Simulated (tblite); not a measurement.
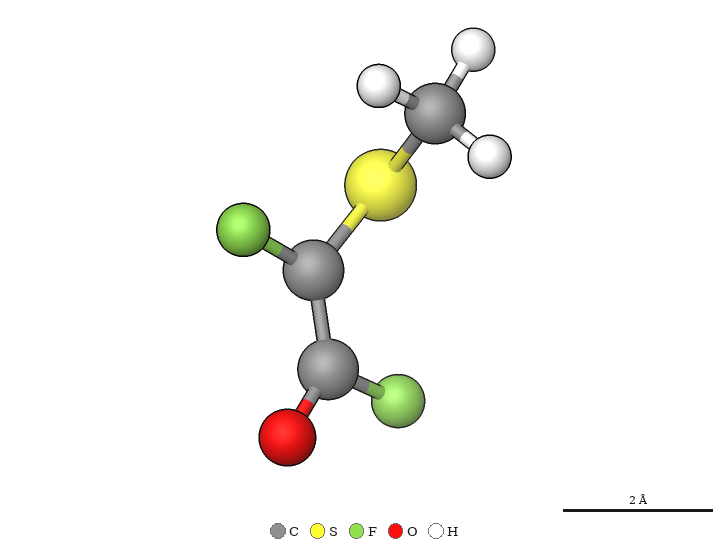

Every bond is drawn as one stick, whatever its order.

The species has charge −1 and is a spin singlet. Geometry: a distorted geometry made from a computed force field or distance geometry start structure, not a minimum.

### What is the molecular formula?

C₃H₃F₂OS⁻, 10 atoms: 3 carbon, 3 hydrogen, 2 fluorine, 1 oxygen and 1 sulfur.

### Name some functional groups or characteristic bonds that it holds.

Among them: alkene, thioether, C–F bond.

### Describe its rings.

It has no ring.
